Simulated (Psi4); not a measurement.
## Excited-state calculation, with input and output: C₂H₃Al

The run: excited-state calculation of C₂H₃Al. Method and program: CIS/def2-SVP, RHF (Psi4 1.11).

The geometry comes from this level: PBE0-D4/def2-TZVP.

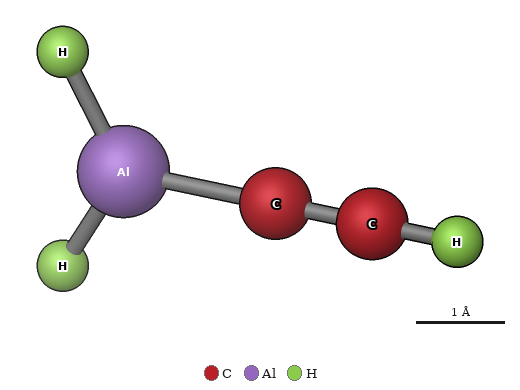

*The input geometry (ball-and-stick view, seen at a tilt). Sticks mark near contacts.*

**Key numbers**

```csv
quantity,value
outcome,converged
total energy,−319.199789 hartree
basis functions,61
HOMO of the SCF reference,−10.75 eV
LUMO of the SCF reference,1.05 eV
lowest excitation,5.24 eV
hardware,"1 thread of AMD EPYC (Zen 5), 16 GiB of memory available, shared host"
wall time,2.7 s
peak memory,0.23 GiB
```

**Input file (run.py)**
```python
import psi4

psi4.set_memory(1600000000)
psi4.set_num_threads(1)
psi4.set_output_file('output.dat', False)

mol = psi4.geometry("""
0 1
C     -0.792800    -1.637600    -0.298100
C     -0.266100    -0.564200    -0.106200
Al     0.564800     1.124200     0.195000
H     -1.257000    -2.583100    -0.467400
H      1.356700     1.804700    -0.990500
H      0.436600     1.792000     1.621000
symmetry c1
""")

psi4.set_options({
    'basis': 'def2-SVP',
    'puream': True,
    'scf_type': 'pk',
    'save_jk': True,
})

from psi4.driver.procrouting.response.scf_response import tdscf_excitations
energy_value, wavefunction = psi4.energy("hf", return_wfn=True)
states = tdscf_excitations(wavefunction, states=12, tda=True)
for k, s in enumerate(states, 1):
    print(f"root {k}: {s['EXCITATION ENERGY'] * 27.211386:.4f} eV  f = {s['OSCILLATOR STRENGTH (LEN)']:.4f}  {s['SYMMETRY']}")
print('E =', round(energy_value, 9))
for k, v in sorted(psi4.core.scalar_variables().items()):
    print(f'{k:45s} {v:18.10f}')
```

Launch command:
```bash
python run.py
```

**The program's output**
```
Psi4 1.11 release

   => Loading Basis Set <=

    Name: DEF2-SVP
    Role: ORBITAL
    Keyword: BASIS

         ---------------------------------------------------------
                                   SCF
                              RHF Reference
                        1 Threads,   1525 MiB Core
         ---------------------------------------------------------

  ==> Geometry <==

    Molecular point group: c1
    Full point group: C1

    Geometry (in Angstrom), charge = 0, multiplicity = 1:

       Center              X                  Y                   Z               Mass
    ------------   -----------------  -----------------  -----------------  -----------------
         C           -0.849699708382    -1.728935539737    -0.308731906883    12.000000000000
         C           -0.322999708382    -0.655535539737    -0.116831906883    12.000000000000
         AL           0.507900291618     1.032864460263     0.184368093117    26.981538530000
         H           -1.313899708382    -2.674435539737    -0.478031906883     1.007825032230
         H            1.299800291618     1.713364460263    -1.001131906883     1.007825032230
         H            0.379700291618     1.700664460263     1.610368093117     1.007825032230

  Running in c1 symmetry.

  Rotational constants: A =      4.36348  B =      0.15968  C =      0.15404 [cm^-1]
  Rotational constants: A = 130813.91871  B =   4787.01845  C =   4618.02634 [MHz]
  Nuclear repulsion =   69.410462182866823

  Charge       = 0
  Multiplicity = 1
  Electrons    = 28
  Nalpha       = 14
  Nbeta        = 14

  ==> Algorithm <==

  SCF Algorithm Type is PK.
  DIIS enabled.
  MOM disabled.
  Fractional occupation disabled.
  Guess Type is SAD.
  Energy threshold   = 1.00e-06
  Density threshold  = 1.00e-06
  Integral threshold = 1.00e-12

  ==> Primary Basis <==

  Basis Set: DEF2-SVP
    Blend: DEF2-SVP
    Number of shells: 29
    Number of basis functions: 61
    Number of Cartesian functions: 64
    Spherical Harmonics?: true
    Max angular momentum: 2

  ==> Integral Setup <==

  Using in-core PK algorithm.
   Calculation information:
      Number of atoms:                   6
      Number of AO shells:              29
      Number of primitives:             57
      Number of atomic orbitals:        64
      Number of basis functions:        61

      Integral cutoff                 1.00e-12
      Number of threads:                 1

  Performing in-core PK
  Using 3577772 doubles for integral storage.
  We computed 86508 shell quartets total.
  Whereas there are 94830 unique shell quartets.

  ==> DiskJK: Disk-Based J/K Matrices <==

    J tasked:                  Yes
    K tasked:                  Yes
    wK tasked:                  No
    Memory [MiB]:             1144
    Schwarz Cutoff:          1E-12

  Minimum eigenvalue in the overlap matrix is 8.2716284880E-04.
  Reciprocal condition number of the overlap matrix is 1.9487814026E-04.
    Using symmetric orthogonalization.

  ==> Pre-Iterations <==

  SCF Guess: Superposition of Atomic Densities via on-the-fly atomic UHF (no occupation information).

   -------------------------
    Irrep   Nso     Nmo
   -------------------------
     A         61      61
   -------------------------
    Total      61      61
   -------------------------

  ==> Iterations <==

                        Total Energy        Delta E     RMS |[F,P]|

   @RHF iter SAD:  -318.01637714889449   -3.18016e+02   0.00000e+00
   @RHF iter   1:  -319.15066088376142   -1.13428e+00   4.50548e-03 ADIIS/DIIS
   @RHF iter   2:  -319.18956213640411   -3.89013e-02   2.17158e-03 ADIIS/DIIS
   @RHF iter   3:  -319.19905916950978   -9.49703e-03   5.31784e-04 ADIIS/DIIS
   @RHF iter   4:  -319.19968918995767   -6.30020e-04   1.71526e-04 ADIIS/DIIS
   @RHF iter   5:  -319.19978405540365   -9.48654e-05   2.21950e-05 DIIS
   @RHF iter   6:  -319.19978778629780   -3.73089e-06   7.56492e-06 DIIS
   @RHF iter   7:  -319.19978855134190   -7.65044e-07   3.62309e-06 DIIS
   @RHF iter   8:  -319.19978879321980   -2.41878e-07   7.79051e-07 DIIS
  Energy and wave function converged.

  ==> Post-Iterations <==

    Orbital Energies [Eh]
    ---------------------

    Doubly Occupied:

       1A    -58.462265     2A    -11.246468     3A    -11.211798
       4A     -4.897786     5A     -3.217004     6A     -3.213761
       7A     -3.213282     8A     -1.004047     9A     -0.731890
      10A     -0.611855    11A     -0.487876    12A     -0.443693
      13A     -0.404320    14A     -0.395006

    Virtual:

      15A      0.038535    16A      0.141434    17A      0.148987
      18A      0.159144    19A      0.204367    20A      0.206661
      21A      0.241072    22A      0.275403    23A      0.420363
      24A      0.446807    25A      0.478038    26A      0.478251
      27A      0.586855    28A      0.646487    29A      0.650056
      30A      0.672834    31A      0.696122    32A      0.740568
      33A      0.745019    34A      0.840826    35A      0.864670
      36A      0.911287    37A      0.941542    38A      1.020346
      39A      1.099040    40A      1.155588    41A      1.290939
      42A      1.508698    43A      1.573036    44A      1.592454
      45A      1.789258    46A      1.805296    47A      1.816150
      48A      1.823945    49A      1.858964    50A      1.934681
      51A      2.126632    52A      2.133500    53A      2.219337
      54A      2.247130    55A      2.292525    56A      2.401047
      57A      2.451630    58A      3.046113    59A      3.051066
      60A      3.072849    61A      4.034422

    Final Occupation by Irrep:
              A
    DOCC [    14 ]
    NA   [    14 ]
    NB   [    14 ]

  @RHF Final Energy:  -319.19978879321980

   => Energetics <=

    Nuclear Repulsion Energy =             69.4104621828668229
    One-Electron Energy =                -578.1384049345737139
    Two-Electron Energy =                 189.5281539584871098
    Total Energy =                       -319.1997887932197955

Computation Completed

Properties will be evaluated at   0.000000,   0.000000,   0.000000 [a0]

Properties computed using the SCF density matrix

 Multipole Moments:

 ------------------------------------------------------------------------------------
     Multipole            Electronic (a.u.)      Nuclear  (a.u.)        Total (a.u.)
 ------------------------------------------------------------------------------------

 L = 1.  Multiply by 2.5417464519 to convert [e a0] to [Debye]
 Dipole X            :          0.0157566           -0.1282970           -0.1125403
 Dipole Y            :          0.0346713           -0.2645524           -0.2298811
 Dipole Z            :          0.0066382           -0.0479866           -0.0413483
 Magnitude           :                                                    0.2592689

 ------------------------------------------------------------------------------------

	total time  =          1 seconds =       0.02 minutes

******************************************************************************************
**********                               WARNING                                **********
**********       The names of excited state variables changed between 1.5       **********
**********     and 1.6. For a quick solution, remove the symmetry specifier     **********
**********   from the variable name. For full details, see 'Notes on Psivars'   **********
**********                        in the documentation.                         **********
******************************************************************************************

         ---------------------------------------------------------
                         TDSCF excitation energies
         ---------------------------------------------------------

  ==> Options <==

     Residual threshold  : 1.0000e-04
     Initial guess       : denominators
     Reference           : RHF
     Solver type         : TDA (Davidson)

  ==> Requested Excitations <==

      12 singlet states with A symmetry

  ==> Seeking the lowest 12 singlet states with A symmetry

                         Generalized Davidson Solver

  ==> Options <==

    Max number of iterations        = 60
    Eigenvector tolerance           = 1.0000e-04
    Max number of expansion vectors = 2400

  => Iterations <=
                           Max[D[value]]     Max[|R|]   # vectors
  DavidsonSolver iter   1:   3.92027e-01  8.78566e-02     48
  DavidsonSolver iter   2:   1.17283e-02  1.56685e-02     60
  DavidsonSolver iter   3:   3.07312e-04  6.05351e-03     72
  DavidsonSolver iter   4:   4.22227e-05  1.17184e-03     84
  DavidsonSolver iter   5:   1.18249e-06  1.79096e-04     92
  DavidsonSolver iter   6:   2.23315e-08  9.44472e-05     96      Converged

******************************************************************************************
**********                               WARNING                                **********
**********  Length-gauge rotatory strengths are **NOT** gauge-origin invariant  **********
******************************************************************************************

                                    Excitation Energy         Total Energy        Oscillator Strength             Rotatory Strength
     #   Sym: GS->ES (Trans)        au              eV              au          au (length)    au (velocity)    au (length)    au (velocity)
    ---- -------------------- --------------- --------------- --------------- --------------- --------------- --------------- ---------------
     1        A->A (1 A)       0.19243         5.23641        -319.00735       0.0000          0.0000         -0.0000         -0.0000
     2        A->A (1 A)       0.21736         5.91479        -318.98242       0.0161          0.0029          0.0000          0.0000
     3        A->A (1 A)       0.23173         6.30564        -318.96806       0.0000          0.0000         -0.0000         -0.0000
     4        A->A (1 A)       0.24497         6.66605        -318.95482       0.0000          0.0000          0.0000          0.0000
     5        A->A (1 A)       0.29118         7.92354        -318.90860       0.0413          0.0217          0.0000         -0.0000
     6        A->A (1 A)       0.31017         8.44027        -318.88961       0.3664          0.1201          0.0000          0.0000
     7        A->A (1 A)       0.32435         8.82590        -318.87544       0.0000          0.0000         -0.0000         -0.0000
     8        A->A (1 A)       0.33669         9.16190        -318.86310       0.0094          0.0132          0.0000          0.0000
     9        A->A (1 A)       0.34977         9.51762        -318.85002       0.1370          0.1078         -0.0000         -0.0000
     10       A->A (1 A)       0.36469         9.92373        -318.83510       0.1494          0.1089         -0.0000         -0.0000
     11       A->A (1 A)       0.38093         10.36569       -318.81886       0.0016          0.0001         -0.0000         -0.0000
     12       A->A (1 A)       0.38844         10.56993       -318.81135       0.0402          0.0198         -0.0000         -0.0000

Contributing excitations
Only contributions with abs(coeff) > 1.00e-01 will be printed:

Excited State    1 (1 A):   0.19243 au   236.77 nm f = 0.0000
  Sums of squares: Xssq =  1.000000e+00
     12a  ->  19a     0.215717 ( 4.653%)
     13a  ->  17a    -0.108912 ( 1.186%)
     14a  ->  15a     0.815694 (66.536%)
     14a  ->  19a     0.505234 (25.526%)

Excited State    2 (1 A):   0.21736 au   209.62 nm f = 0.0161
  Sums of squares: Xssq =  1.000000e+00
     12a  ->  17a    -0.178873 ( 3.200%)
     13a  ->  15a     0.675169 (45.585%)
     13a  ->  19a     0.427940 (18.313%)
     14a  ->  17a    -0.523574 (27.413%)
     14a  ->  22a     0.187654 ( 3.521%)

Excited State    3 (1 A):   0.23173 au   196.62 nm f = 0.0000
  Sums of squares: Xssq =  1.000000e+00
     12a  ->  15a    -0.225835 ( 5.100%)
     13a  ->  17a     0.877652 (77.027%)
     13a  ->  22a    -0.344983 (11.901%)
     14a  ->  15a     0.190132 ( 3.615%)

Excited State    4 (1 A):   0.24497 au   185.99 nm f = 0.0000
  Sums of squares: Xssq =  1.000000e+00
     12a  ->  15a     0.884213 (78.183%)
     13a  ->  17a     0.249673 ( 6.234%)
     13a  ->  22a    -0.101541 ( 1.031%)
     14a  ->  15a    -0.224974 ( 5.061%)
     14a  ->  19a     0.279206 ( 7.796%)

Excited State    5 (1 A):   0.29118 au   156.48 nm f = 0.0413
  Sums of squares: Xssq =  1.000000e+00
     10a  ->  15a     0.121280 ( 1.471%)
     10a  ->  19a     0.114022 ( 1.300%)
     11a  ->  15a     0.968669 (93.832%)
     13a  ->  16a    -0.108540 ( 1.178%)

Excited State    6 (1 A):   0.31017 au   146.90 nm f = 0.3664
  Sums of squares: Xssq =  1.000000e+00
     12a  ->  17a     0.131033 ( 1.717%)
     13a  ->  15a     0.726430 (52.770%)
     13a  ->  19a    -0.440388 (19.394%)
     14a  ->  17a     0.446713 (19.955%)
     14a  ->  22a    -0.177611 ( 3.155%)

Excited State    7 (1 A):   0.32435 au   140.48 nm f = 0.0000
  Sums of squares: Xssq =  1.000000e+00
     12a  ->  15a    -0.374801 (14.048%)
     12a  ->  19a     0.249332 ( 6.217%)
     14a  ->  15a    -0.487026 (23.719%)
     14a  ->  19a     0.729698 (53.246%)

Excited State    8 (1 A):   0.33669 au   135.33 nm f = 0.0094
  Sums of squares: Xssq =  1.000000e+00
     11a  ->  17a    -0.221087 ( 4.888%)
     12a  ->  18a     0.256761 ( 6.593%)
     14a  ->  16a     0.737544 (54.397%)
     14a  ->  18a    -0.552594 (30.536%)

Excited State    9 (1 A):   0.34977 au   130.27 nm f = 0.1370
  Sums of squares: Xssq =  1.000000e+00
     11a  ->  15a    -0.110367 ( 1.218%)
     13a  ->  16a    -0.889355 (79.095%)
     13a  ->  18a     0.403888 (16.313%)
     13a  ->  20a     0.109185 ( 1.192%)

Excited State   10 (1 A):   0.36469 au   124.94 nm f = 0.1494
  Sums of squares: Xssq =  1.000000e+00
     10a  ->  17a    -0.149728 ( 2.242%)
     11a  ->  17a    -0.417096 (17.397%)
     12a  ->  16a    -0.130508 ( 1.703%)
     12a  ->  18a     0.617259 (38.101%)
     14a  ->  16a    -0.553750 (30.664%)
     14a  ->  18a    -0.269401 ( 7.258%)

Excited State   11 (1 A):   0.38093 au   119.61 nm f = 0.0016
  Sums of squares: Xssq =  1.000000e+00
     12a  ->  16a     0.148997 ( 2.220%)
     12a  ->  20a    -0.288456 ( 8.321%)
     14a  ->  16a    -0.125835 ( 1.583%)
     14a  ->  20a    -0.899848 (80.973%)
     14a  ->  21a     0.145987 ( 2.131%)
     14a  ->  23a     0.121207 ( 1.469%)

Excited State   12 (1 A):   0.38844 au   117.30 nm f = 0.0402
  Sums of squares: Xssq =  1.000000e+00
     12a  ->  16a     0.884869 (78.299%)
     12a  ->  21a    -0.156428 ( 2.447%)
     14a  ->  16a    -0.194943 ( 3.800%)
     14a  ->  18a    -0.314121 ( 9.867%)
     14a  ->  20a     0.179908 ( 3.237%)

******************************************************************************************
**********                               WARNING                                **********
**********       The names of excited state variables changed between 1.5       **********
**********     and 1.6. For a quick solution, remove the symmetry specifier     **********
**********   from the variable name. For full details, see 'Notes on Psivars'   **********
**********                        in the documentation.                         **********
******************************************************************************************
```

**Standard output**
```
root 1: 5.2364 eV  f = 0.0000  A
root 2: 5.9148 eV  f = 0.0161  A
root 3: 6.3056 eV  f = 0.0000  A
root 4: 6.6660 eV  f = 0.0000  A
root 5: 7.9235 eV  f = 0.0413  A
root 6: 8.4403 eV  f = 0.3664  A
root 7: 8.8259 eV  f = 0.0000  A
root 8: 9.1619 eV  f = 0.0094  A
root 9: 9.5176 eV  f = 0.1370  A
root 10: 9.9237 eV  f = 0.1494  A
root 11: 10.3657 eV  f = 0.0016  A
root 12: 10.5699 eV  f = 0.0402  A
E = -319.199788793
CURRENT ENERGY                                   -319.1997887932
CURRENT REFERENCE ENERGY                         -319.1997887932
DD SOLVATION ENERGY                                 0.0000000000
HF KINETIC ENERGY                                 318.7683144409
HF POTENTIAL ENERGY                              -637.9681032341
HF TOTAL ENERGY                                  -319.1997887932
HF VIRIAL RATIO                                     2.0013535673
NUCLEAR REPULSION ENERGY                           69.4104621829
ONE-ELECTRON ENERGY                              -578.1384049346
PCM POLARIZATION ENERGY                             0.0000000000
PE ENERGY                                           0.0000000000
SCF ITERATION ENERGY                             -319.1997887932
SCF ITERATIONS                                      8.0000000000
SCF TOTAL ENERGY                                 -319.1997887932
TWO-ELECTRON ENERGY                               189.5281539585
```

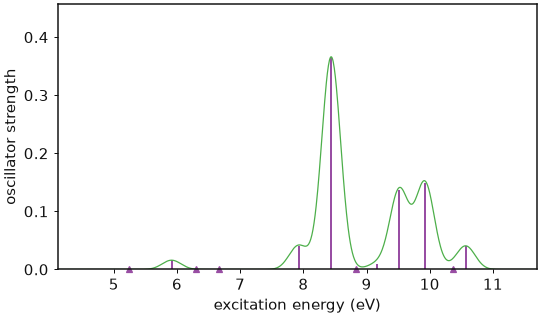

*Computed excitations as sticks (degenerate states added up, dark ones marked on the axis), with a Gaussian envelope of 0.35 eV full width at half maximum, scaled to the tallest.*

Of the 12 states the lowest lies at 5.24 eV (f = 0.000); the strongest line is at 8.44 eV, or 147 nm (f = 0.366).

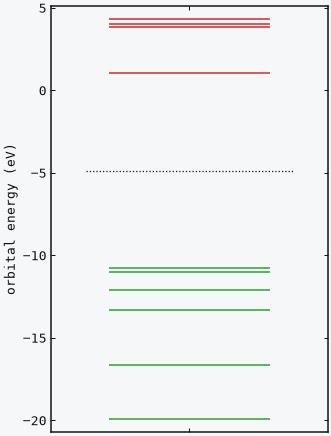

*Orbital energies near the frontier (SCF reference); the dotted line parts filled from empty levels, and levels within 0.02 eV of each other stand side by side.*

Highest filled −10.75 eV, lowest empty 1.05 eV, 11.80 eV apart.
